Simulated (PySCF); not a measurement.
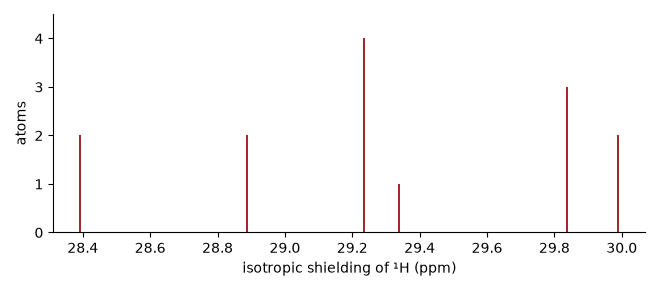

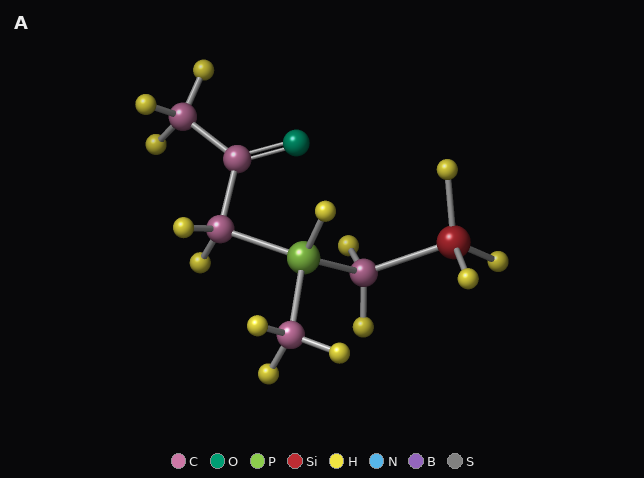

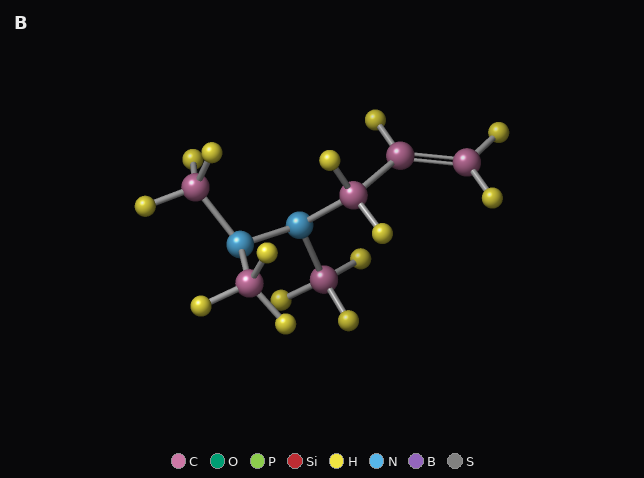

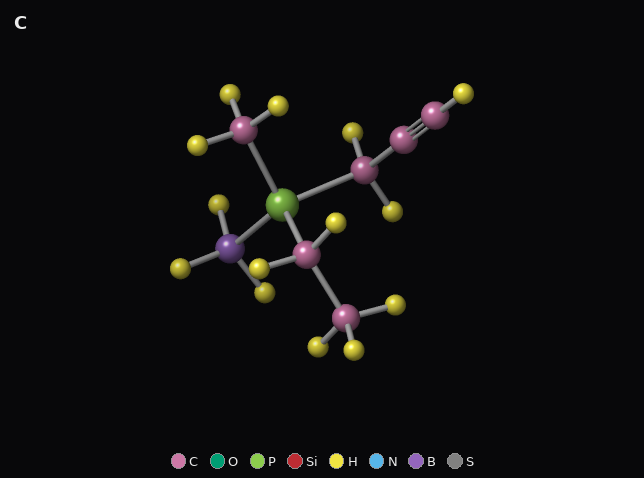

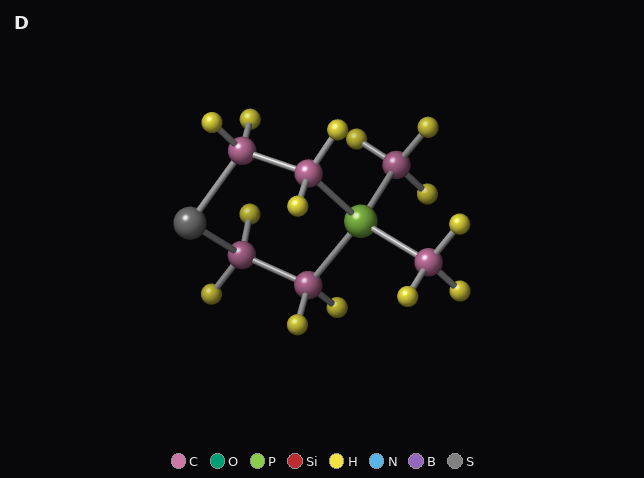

The sticks are computed shieldings of one of the molecules, for one fixed geometry (GFN2-xTB) with near-equal lines merged to their mean. Low shielding means a high chemical shift. Method: GIAO PBE0/pcSseg-1 NMR shielding, non-relativistic, gas phase (PySCF 2.14.0).

Question: Match the spectrum to a structure.

Answer: D, `C[P+]1(C)CCSCC1`. Its 14 H atoms give lines at 28.39 (2 atoms), 28.89 (2 atoms), 29.23 (4 atoms), 29.34, 29.84 (3 atoms), 29.99 (2 atoms) ppm.

The geometry is semi-empirical. Around B, P, Si such bond lengths and angles can be off by a tenth of an ångström or more and by several degrees, and values that hang on the shape move with them.

Run times: 4 timed runs behind this (PBE0/pcSseg-1 NMR shielding; inputs of 22 atoms) took 1.7 to 2.4 min of wall time each, on one thread (processor not recorded).
